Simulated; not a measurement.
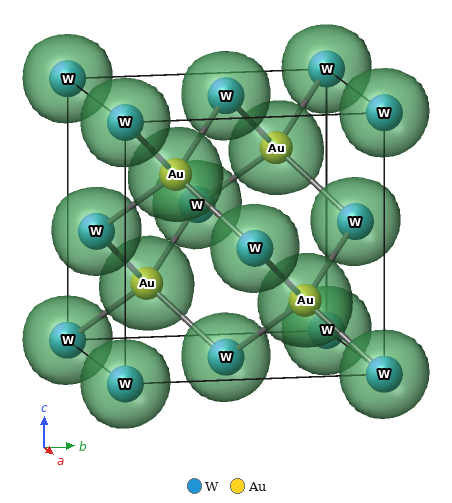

The picture shows: WAu. Isosurface of the valence pseudo-density at 0.8 e/Å³ (green), seen at an oblique angle. Sticks mark near contacts.

Space group F-43m; a cell that goes back to a database of computed crystals (as listed there, or changed since), not necessarily the ambient phase; a generated structure, not necessarily the stable one.

The calculation used Kohn-Sham DFT of a periodic cell, LDA, built-in PAW.

Core electrons are frozen (PAW), and the valence fields are smoothed inside the atomic spheres.

Input

```
crystal:
  lattice:
    - [0.0, 2.74797926, 2.74797926]
    - [2.74797926, 0.0, 2.74797926]
    - [2.74797926, 2.74797926, 0.0]
  atoms:
    - { symbol: W, position: [0.0, 0.0, 0.0] }
    - { symbol: Au, position: [0.75, 0.75, 0.75] }
hamiltonian:
  xc: lda
  pseudopotentials: { kind: paw }
kpoints:
  mp_grid: { grid: [8, 8, 8] }
scf:
  occupations: { method: fermi_dirac, width: 0.05 }
output:
  forces: true
  stress: true
  eigenvalues: true
  write_density: true
  write_potential: true
  elf: true
  volumetric_format: npy
relax:
  f_tol: 0.01
  max_steps: 40
  cell: { stress_tol: 0.05 }
```

Run with:

```sh
dft run input.yaml --threads 2 --pin off --max-ram 5632MiB --backend cpu --events-out ev --progress --plain --runs-dir out
```

Below, planes, directions and counts refer to the conventional cell (a = 5.71 Å, b = 5.71 Å, c = 5.71 Å, α = 90.00°, β = 90.00°, γ = 90.00°).

The fields are those of the run's last geometry, not of the input's.

**What does this surface tell about the bonding?**

At this value the density breaks into separate islands; it holds about 75 % of the electrons treated as valence (semicore included). It bridges none of the near contacts. It is pinched off along the sampled W–Au (2.47 Å) contacts. On the grid the lowest density along these lines, outside the cores, is 0.67 e/Å³ (W–Au, 2.47 Å).

Run time: the LDA cell relaxation behind this (2 atoms in its input) took 6.4 s (wall time) on 2 threads of Arm Neoverse V2, with a peak memory of 0.33 GiB. The host was shared with other jobs. The program was a development build.
